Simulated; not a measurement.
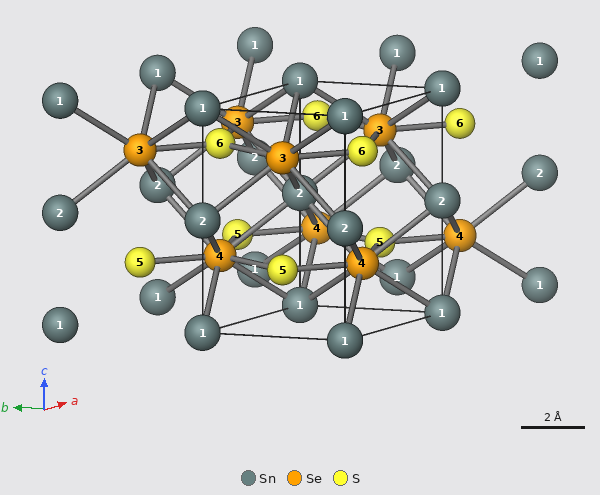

The structure (ball-and-stick view of the cell of the calculation, repeated 2 × 2 × 1, seen at an oblique angle; atoms are numbered from 1 in the order of the input).

**Single-point calculation of SnSeS**

- system: SnSeS (P6₃/mmc, 6 atoms in the cell)
- method: DFT, PBE, plane waves, PAW, no spin polarisation

The structure was made by a generator, so it may or may not be a known phase. Figures and captions count atoms from 1; the log counts them from 0 in places.

Input file:
```yaml
crystal:
  lattice:
    - [4.6582396614, 0.0, 0.0]
    - [-2.3291198307, 4.0341538837, 0.0]
    - [0.0, 0.0, 7.4258364278]
  atoms:
    - { symbol: Sn, position: [0.0, 0.0, 0.0] }
    - { symbol: Sn, position: [0.0, 0.0, 0.5] }
    - { symbol: Se, position: [0.3333333333, 0.6666666667, 0.75] }
    - { symbol: Se, position: [0.6666666667, 0.3333333333, 0.25] }
    - { symbol: S, position: [0.3333333333, 0.6666666667, 0.25] }
    - { symbol: S, position: [0.6666666667, 0.3333333333, 0.75] }
basis:
  ecutwfc: 420
kpoints:
  mp_grid: { grid: [12, 12, 6] }
hamiltonian:
  xc: pbe
scf:
  occupations: { method: gaussian, width: 0.1 }
output:
  forces: true
  eigenvalues: true
  stress: true
accuracy: high
```

Hardware: 1 thread of Intel Xeon (Granite Rapids), 96 GiB of memory available, shared host.

Run as:
```bash
dft run input.yaml --threads 1 --pin off --max-ram 2560MiB --backend cpu --events-out ev --progress --plain --runs-dir out
```

What the program printed:
```
Engine: dft, x86_64-unknown-linux-gnu
Pseudopotentials: kind: paw
Pseudopotential: Sn, paw, valence charge 14, recommended cutoff 420 eV (normal), Sn.paw
Pseudopotential: Se, paw, valence charge 16, recommended cutoff 420 eV (normal), Se.paw
Pseudopotential: S, paw, valence charge 6, recommended cutoff 420 eV (normal), S.paw
Functional definition: PBE
  parameter kappa = 0.804
  parameter beta = 0.06672455060314922
  exchange = pbe_x(kappa = kappa, mu = beta*pi^2/3)
  correlation = pbe_c(beta = beta)
Crystal: 6 atoms, lattice volume = 139.547 Å³
Basis set: ecut = 420 eV, 2707 PW (Γ), exchange–correlation on 72×72×120 points (8 copies of the dense FFT grid, shifted against one another)
Bands: 44, of which v1, the nominal top of the filled ones, is band 36 counted from 1 (35 counted from 0)
Symmetry: 24 space group operations
Space group: P63/mmc (ITA 194), of the structure as read, at distance tolerance 5.2e-5 Å
k-points: 76 of 864
Non-local potential: Sn, projectors of the file, l = 0: 2, l = 1: 2, l = 2: 2, l = 3: 2
Non-local potential: Se, projectors of the file, l = 0: 2, l = 1: 2, l = 2: 3, l = 3: 1
Non-local potential: S, projectors of the file, l = 0: 2, l = 1: 2, l = 2: 2
PAW form: soft (Blöchl's): semilocal exchange-correlation on the pseudo side does not see the compensation charge
PAW one-centre angular grid: Sn, 590 points (default); XC on 64 Gauss nodes
PAW one-centre angular grid: Se, 590 points (default); XC on 64 Gauss nodes
PAW one-centre angular grid: S, 110 points (default); XC on 64 Gauss nodes
Initial density: superposition of atomic densities (neutral atoms: chi_scale 0, normalization atom), corrected by the library's trained network
Initial wavefunctions: pseudopotential atomic-orbital guess
Functional: x = pbe(κ = 0.804, μ = 0.2195149727645171), c = pbe(β = 0.06672455060314922)
SCF iter   1: F=—  HF=-24789.399744 eV  |F-HF|=—  |Δ(HF+E_count)|=         —  Δρ=2.65e-3  dr2=2.35e-2  ethr=1.77e-3  ⟨swp⟩=7.4  Hψ=13350  notcnv=0  defer=2
preconditioner: auto → Kerker (q_TF=auto, 2.443 Å⁻¹)  [metal: Δε(μ)=0.007 eV  Ē_g=14.269 eV  σ=0.100 eV  W_gap=0.04  n_scr=34 (ndim 8)  ℏωp=22.7 eV  f_vac=0.000  D(μ)=3.63/eV (n_scr^D=22)]
SCF iter   2: F=—  HF=-24789.396371 eV  |F-HF|=—  |Δ(HF+E_count)|=   3.37e-3  Δρ=1.74e-3  dr2=1.12e-2  ethr=3.27e-5  ⟨swp⟩=1.2  Hψ=3970  notcnv=0  defer=2
SCF iter   3: F=—  HF=-24789.394797 eV  |F-HF|=—  |Δ(HF+E_count)|=   1.57e-3  Δρ=4.55e-4  dr2=3.09e-4  ethr=1.56e-5  ⟨swp⟩=2.0  Hψ=4098  notcnv=0  defer=2
SCF iter   4: F=—  HF=-24789.394601 eV  |F-HF|=—  |Δ(HF+E_count)|=   1.96e-4  Δρ=2.25e-4  dr2=1.07e-4  ethr=4.29e-7  ⟨swp⟩=2.1  Hψ=5799  notcnv=0  defer=2
SCF iter   5: F=—  HF=-24789.394590 eV  |F-HF|=—  |Δ(HF+E_count)|=   1.13e-5  Δρ=9.03e-5  dr2=2.25e-5  ethr=1.49e-7  ⟨swp⟩=2.6  Hψ=5979  notcnv=0  defer=2
SCF iter   6: F=—  HF=-24789.394588 eV  |F-HF|=—  |Δ(HF+E_count)|=   1.54e-6  Δρ=4.05e-5  dr2=3.55e-6  ethr=3.13e-8  ⟨swp⟩=2.0  Hψ=5891  notcnv=0  defer=2
SCF iter   7: F=—  HF=-24789.394588 eV  |F-HF|=—  |Δ(HF+E_count)|=   5.13e-7  Δρ=1.23e-5  dr2=3.41e-7  ethr=4.93e-9  ⟨swp⟩=2.0  Hψ=5946  notcnv=0  defer=2
iter 8 met the thresholds in force, and the SCF goes on for the forces or the stress (scf.convergence.dr2_threshold)
SCF iter   8: F=-24789.394588 eV  HF=-24789.394588 eV  |F-HF|=2.07e-8  |Δ(HF+E_count)|=   8.87e-8  Δρ=3.74e-6  dr2=2.54e-8  ethr=1.39e-10  ⟨swp⟩=8.7  Hψ=14198  notcnv=0
SCF iter   9: F=—  HF=-24789.394588 eV  |F-HF|=—  |Δ(HF+E_count)|=   7.19e-9  Δρ=1.25e-6  dr2=2.70e-9  ethr=3.52e-11  ⟨swp⟩=2.0  Hψ=5914  notcnv=0
SCF iter  10: F=-24789.394588 eV  HF=-24789.394588 eV  |F-HF|=3.64e-12  |Δ(HF+E_count)|=   1.15e-9  Δρ=1.31e-7  dr2=3.04e-11  ethr=1.00e-12  ⟨swp⟩=3.8  Hψ=13748  notcnv=0
SCF 1 converged in 10 iterations: F = -24789.394588 eV  dr2 = 3.04e-11
  greatest PAW one-centre occupation: 1.000 electrons in one spin orbital (limit 2), on the Se atom at site 3 (counted from 0), in its partial waves of l = 2
```

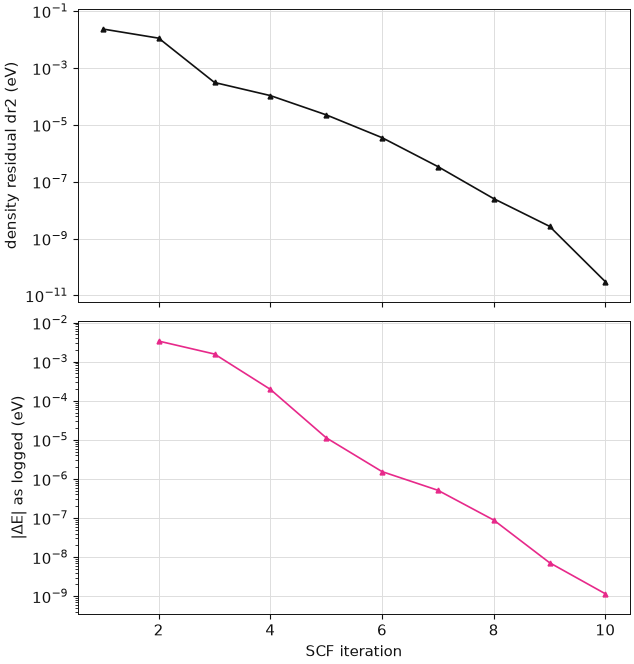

Convergence of the self-consistent field: density residual dr2 and size of the energy change against the SCF iteration. The residual falls at every step.

```
SCF converged after 10 iterations
Free energy (F): -24789.394588 eV
Harris-Foulkes:  -24789.394588 eV  (|F-HF|=3.64e-12)
Internal energy: -24789.376674 eV  (E = F + TS)
E sigma→0 (E₀):  -24789.385631 eV
Entropy (-TS):   -0.017914 eV (-2.986 meV/atom)
Fermi energy:    9.137861 eV
--- Per-component energies (eV) ---
  E_band       = -926.375324
  E_kinetic    = 811.910516
  E_local      = -6784.575365  (includes V_loc(G=0)·N_el)
  E_nonlocal   = -1196.726906
  E_hartree    = 3537.763949
  E_xc         = -1166.277953
  E_vxc        = -560.372975  (∫ρ·V_xc dr)
  E_paw        = -13288.760309  (= ΣΔE_a)
  E_vpaw       = -272.137191  (= ΣTr[D̂ρ^β])
  E_aug_tail   = -0.001190  (compensation charges beyond the density's cutoff)
  E_ewald      = -6702.709416
  E_smearing   = -0.017914  (= −TS)
  E_closure    = 0.000000  (closes the sum)
  Σ components = -24789.394588   (vs F -24789.394588, Δ=0.00e0)
--- Forces (eV/Å), atoms counted from 1 ---
  atom   1  Sn    -0.00000000    -0.00000000     0.00000000
  atom   2  Sn    -0.00000000    -0.00000000     0.00000000
  atom   3  Se     0.00000000    -0.00000000    -0.00000000
  atom   4  Se     0.00000000     0.00000000     0.00000000
  atom   5  S      0.00000000    -0.00000000    -0.00000000
  atom   6  S     -0.00000000     0.00000000     0.00000000
  max |Σ_I F_I| component: 9.25e-18 eV/Å
--- Stress (GPa, compression-positive) ---
        0.029738      -0.000000      -0.000000
       -0.000000       0.029738      -0.000000
       -0.000000      -0.000000       0.018696
  P = ⅓ Tr σ = 0.0261 GPa (0.261 kbar)
--- Band table (eV; the first three rows and the last of 76) ---
  k-point 0: bands = ["-39.0538", "-39.0538", "-39.0538", "-39.0538", "-38.9148", "-38.9148", "-38.9147", "-38.9147", "-38.8672", "-38.8672", "-12.7017", "-12.6888", "-12.6888", "-12.6854", "-12.6854", "-12.6815", "-12.6815", "-12.6632", "-12.6632", "-12.6468", "-5.7796", "-5.2162", "-1.4132", "-1.1217", "1.2420", "3.1559", "4.5982", "4.5982", "4.9423", "4.9423", "6.2756", "6.8248", "6.8248", "7.9436", "7.9619", "8.4381", "8.4381", "8.7864", "9.7978", "10.7892", "10.7892", "13.0087", "14.2335", "14.2335"]
  k-point 1: bands = ["-39.0538", "-39.0538", "-39.0538", "-39.0538", "-38.9148", "-38.9148", "-38.9147", "-38.9147", "-38.8672", "-38.8672", "-12.6980", "-12.6885", "-12.6885", "-12.6856", "-12.6856", "-12.6803", "-12.6803", "-12.6644", "-12.6644", "-12.6505", "-5.7469", "-5.2603", "-1.3950", "-1.1427", "1.3670", "3.0275", "4.6194", "4.6194", "4.9172", "4.9172", "6.2758", "6.8929", "6.8929", "7.5080", "8.0635", "8.2354", "8.2354", "9.3330", "9.6891", "11.0875", "11.0875", "13.1173", "14.0015", "14.0015"]
  k-point 2: bands = ["-39.0538", "-39.0538", "-39.0538", "-39.0538", "-38.9148", "-38.9148", "-38.9147", "-38.9147", "-38.8672", "-38.8672", "-12.6880", "-12.6878", "-12.6878", "-12.6862", "-12.6862", "-12.6771", "-12.6771", "-12.6679", "-12.6679", "-12.6605", "-5.6547", "-5.3752", "-1.3444", "-1.1989", "1.7107", "2.6720", "4.6785", "4.6785", "4.8501", "4.8501", "6.3425", "6.9628", "7.0937", "7.0937", "7.8227", "7.8227", "8.3514", "9.2313", "10.4039", "11.7756", "11.7756", "12.5793", "13.3986", "13.3986"]
  k-point 75: bands = ["-39.0538", "-39.0538", "-39.0538", "-39.0538", "-38.9148", "-38.9148", "-38.9148", "-38.9148", "-38.8672", "-38.8672", "-12.6858", "-12.6858", "-12.6846", "-12.6846", "-12.6759", "-12.6759", "-12.6753", "-12.6753", "-12.6715", "-12.6715", "-3.9918", "-3.9918", "-3.5806", "-3.5806", "1.1826", "1.1826", "5.3543", "5.3543", "5.9753", "5.9753", "6.0278", "6.0278", "7.2610", "7.2610", "7.5135", "7.5135", "10.2367", "10.2367", "11.7436", "11.7436", "12.2262", "12.2262", "12.8374", "12.8374"]
```

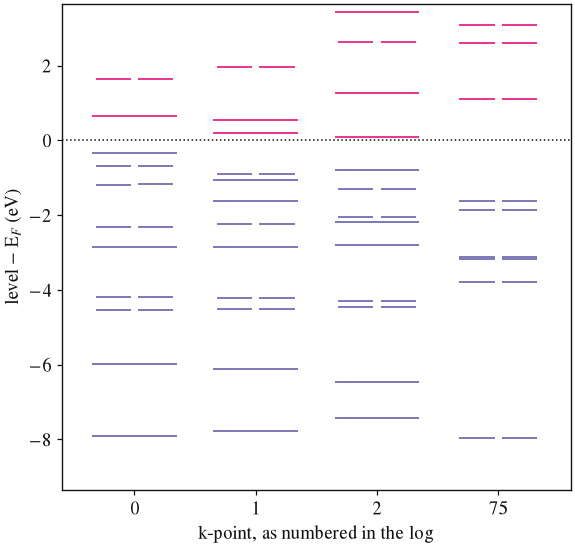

Kohn–Sham levels near the Fermi level (dotted) at the few k-points that the log prints; levels within 0.02 eV of each other stand side by side. The system is metallic on the full mesh.

Results in brief:

- outcome: converged
- space group (tolerance 0.01 Å): P6₃/mmc (194)
- electrons treated: 72
- free energy: −24789.3946 eV
- Fermi energy: 9.138 eV
- gap on the k-point mesh: none (metallic)
- pressure: 0.03 GPa
- largest force (length of the vector): under 0.001 eV/Å
- wall time: 15 s
- peak memory: 0.65 GiB

Notes:

Settings chosen away from the usual ones: accuracy set to high.
